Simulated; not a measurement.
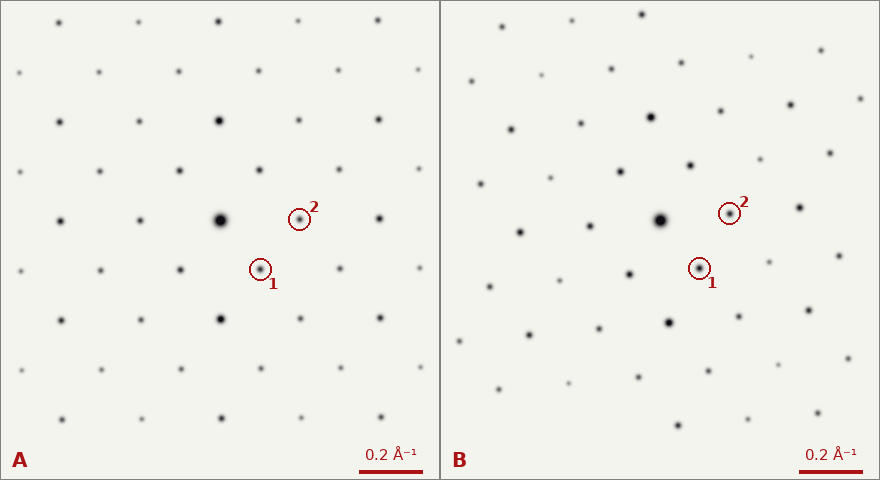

Kinematic electron diffraction patterns (300 kV, B = 0.5 Å², same scale) along [001] of the run's own cell, for the start and the end of one relaxation of CsNa3 with the program, DFT PBE, scalar-relativistic, plane waves, PAW. k mesh 6×6×6. The start is a generated model structure, and the relaxation ends in the nearest stationary point of its symmetry, not necessarily the ground state. Spot 1 is -1 -1 0 and spot 2 is 0 -2 0 in both.

Start structure:

```
Cs Na
1.0
     6.34978    0.00000    0.00000
     0.00000    7.89847    0.00000
     0.00000    0.00000    6.68196
Cs Na
2 6
Direct
  0.00000 0.00000 0.67000
  0.50000 0.50000 0.33000
  0.00000 0.25000 0.16700
  0.00000 0.75000 0.16700
  0.50000 0.75000 0.83300
  0.50000 0.25000 0.83300
  0.50000 0.00000 0.33000
  0.00000 0.50000 0.67000
```

Which pattern belongs to the start structure, and which to the relaxed one?

Answer. A is the start: its cell gives d(1) = 4.949 Å, d(2) = 3.949 Å and an angle of 51.2°. B is the relaxed structure, with d(1) = 5.051 Å (+2.1 %), d(2) = 4.491 Å (+13.7 %) and 55.8°.

Name reflections whose intensity changes strongly on relaxation.

Answer. 1 -5 0 goes from 4.5 to 17 % of the strongest spot; 1 -3 0 goes from 13 to 5.1 % of the strongest spot.

Summarise the relaxation behind the change.

Answer. The volume changed by +35.1 % to 56.58 Å³ an atom; with the mean shift removed, the atoms moved by up to 1.15 Å relative to the cell (Na most); the space group stayed Pmmn (No. 59); the free energy fell by 95 meV an atom. Relaxed cell: a = 6.108 Å, b = 8.982 Å, c = 8.251 Å, α = 90.00°, β = 90.00°, γ = 90.00°.

The PBE cell relaxation behind this (8 atoms in its input) needed 19 min (wall time) on one thread of Arm Neoverse V1, with a peak memory of 1.1 GiB. Launch command: `dft run input.yaml --threads 1 --pin off --max-ram 2560MiB --backend cpu --events-out ev --progress --plain --runs-dir out`. The host was shared with other jobs. The program was a development build.
